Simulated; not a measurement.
# HfGe: one candidate structure

Aim: relax HfGe from this start, AuCd (B19) type (Pmma, No. 51), and see where it ends.

Method: DFT PBE, scalar-relativistic, plane waves, PAW.

### 1 The starting structure

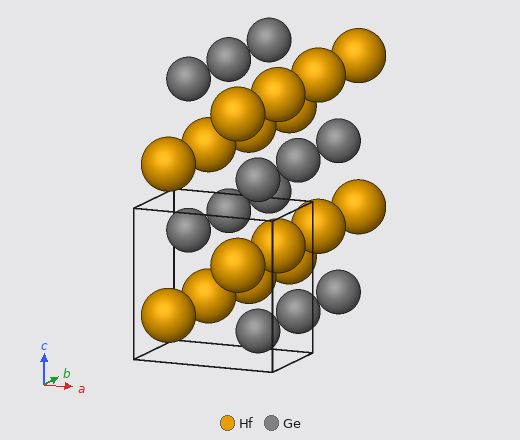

Start, viewed slightly off an axis; hafnium amber, germanium grey. 1×3×2 cells are drawn. Atoms on the faces are drawn again on the opposite ones.

As a file:

```cif
data_structure
_symmetry_space_group_name_H-M 'Pmma'
_symmetry_Int_Tables_number 51
_cell_length_a 4.8031
_cell_length_b 3.1785
_cell_length_c 4.9040
_cell_angle_alpha 90.000
_cell_angle_beta 90.000
_cell_angle_gamma 90.000
_cell_volume 74.87
loop_
_atom_site_label
_atom_site_type_symbol
_atom_site_symmetry_multiplicity
_atom_site_Wyckoff_symbol
_atom_site_fract_x
_atom_site_fract_y
_atom_site_fract_z
_atom_site_occupancy
Hf1 Hf 2 e 0.75000 0.00000 0.68700 1
Ge1 Ge 2 f 0.75000 0.50000 0.18800 1
```

### 2 A first look at the start

input.yaml

```yaml
crystal:
  lattice:
    - [4.8030994228, 0.0, 0.0]
    - [0.0, 3.1785216769, 0.0]
    - [0.0, 0.0, 4.9040048729]
  atoms:
    - { symbol: Hf, position: [0.75, 0.0, 0.687] }
    - { symbol: Hf, position: [0.25, 0.0, 0.313] }
    - { symbol: Ge, position: [0.75, 0.5, 0.188] }
    - { symbol: Ge, position: [0.25, 0.5, 0.812] }
basis:
  ecutwfc: 420
kpoints:
  mp_grid: { grid: [4, 6, 4] }
hamiltonian:
  xc: pbe
scf:
  occupations: { method: gaussian, width: 0.1 }
  lower_state_search: "off"
output:
  forces: true
  stress: true
  eigenvalues: true
```

The log of the run (excerpt; [...] marks lines left out):

```text
Warning: RAYON_NUM_THREADS=1 ignored (pool sized by the plan → 1); use --threads N
[...]
Pseudopotentials: kind: paw
Pseudopotential: Hf, paw, valence charge 26, recommended cutoff 420 eV (normal), Hf.paw
Pseudopotential: Ge, paw, valence charge 14, recommended cutoff 420 eV (normal), Ge.paw
Functional definition: PBE
[...]
Crystal: 4 atoms, lattice volume = 74.868 Å³
Basis set: ecut = 420 eV, 1455 PW (Γ), exchange–correlation on 72×48×72 points (8 copies of the dense FFT grid, shifted against one another)
Bands: 48, of which v1, the nominal top of the filled ones, is band 40 counted from 1 (39 counted from 0)
Symmetry: 8 space group operations
Space group: Pmma (ITA 51), of the structure as read, at distance tolerance 4.2e-5 Å
[...]
SCF converged after 8 iterations
Free energy (F): -40033.669225 eV
[...]
E sigma→0 (E₀):  -40033.659154 eV
Entropy (-TS):   -0.020142 eV (-5.035 meV/atom)
Fermi energy:    17.815406 eV
[...]
--- Forces (eV/Å), atoms counted from 1 ---
  atom   1  Hf     0.00000000     0.00000000     0.73294514
  atom   2  Hf     0.00000000     0.00000000    -0.73294514
  atom   3  Ge     0.00000000     0.00000000    -0.06275710
  atom   4  Ge     0.00000000     0.00000000     0.06275710
[...]
--- Stress (GPa, compression-positive) ---
       10.185663       0.000000       0.000000
        0.000000      -3.130630       0.000000
        0.000000       0.000000      -3.731292
  P = ⅓ Tr σ = 1.1079 GPa (11.079 kbar)
--- Band table (eV; the first three rows and the last of 36) ---
[...]
```

It took 7.9 s on 1 thread of an x86-64 CPU, shared host; peak memory 0.47 GiB.

The probe gives pressure 1.1 GPa, largest force 0.73 eV/Å, gap on this mesh none (metal). With stress or forces this large, a rough relaxation on a coarse mesh goes ahead of the careful one.

(Continued in part 2 of 3.)
